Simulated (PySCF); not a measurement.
```xyz
6
charge 0, multiplicity 1
Cl    0.6088    0.7648   -1.9268
C     0.2809   -0.2868   -0.6208
C    -0.2466    0.1178    0.5418
Cl   -0.6647    1.7424    0.8780
Cl   -0.5420   -1.0133    1.8045
H     0.5291   -1.3372   -0.7790
```

Computed geometry: PBE0-D3(BJ)/def2-SVP optimisation. No frequency run is at hand to confirm it as a minimum.

Work out the structure from the coordinates.

The molecule is C2HCl3. As SMILES it reads `ClC=C(Cl)Cl`. It has no ring. Among its groups: alkene, C–Cl bond. The point group is Cs. All atoms lie on one plane. Coordination: 2 C trigonal planar.

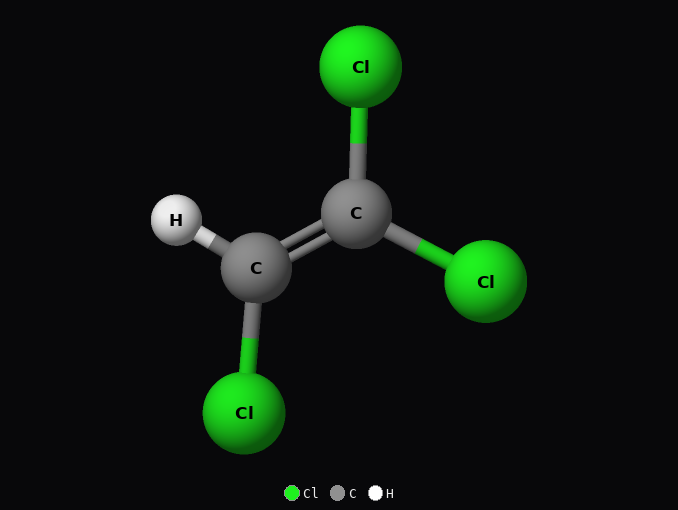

Timing: the calculation behind this (6 atoms in its input) took 40 s on one thread of Arm Neoverse V1, with a peak memory of 0.6 GiB. The host was shared, so the time is rough.
